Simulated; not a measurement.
System: the neutral oganesson atom, configuration [Rn] 5f14 6d10 7s2 7p6. It is put inside a hard spherical wall of varying radius. Theory: scalar-relativistic Kohn-Sham, PBE, spin-unpolarised, spherical densities, finite nucleus (computed with the in-house radial solver). Wanted, and plotted below: the outer orbital energies, on a scale that is linear within ±10 eV and logarithmic beyond.

The levels rise as the wall closes in: 7p goes from −7.11 eV at 20 bohr to 418.7 eV at 1.5 bohr and passes zero between 5 and 4 bohr. No two of the levels drawn cross. The fastest to rise is 7p (by 425.8 eV), the slowest 6d (by 202.8 eV): the wall presses hardest on the most extended orbitals.

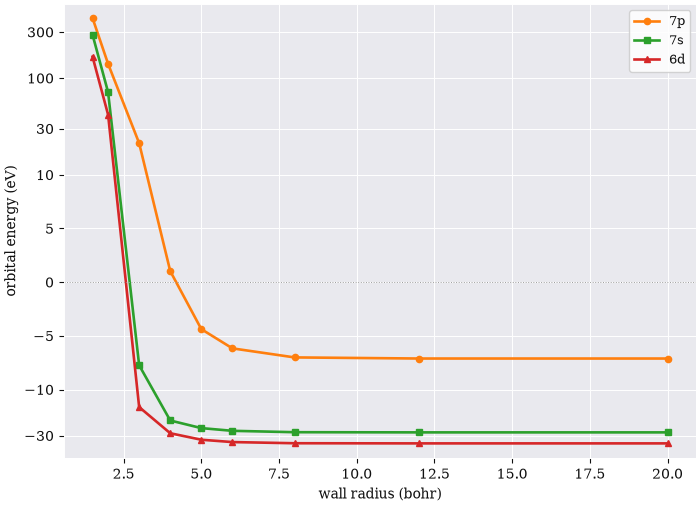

Timing: 9 timed runs behind this took 0.15 to 0.2 s of wall time each (median 0.16 s), on one thread (processor not recorded).
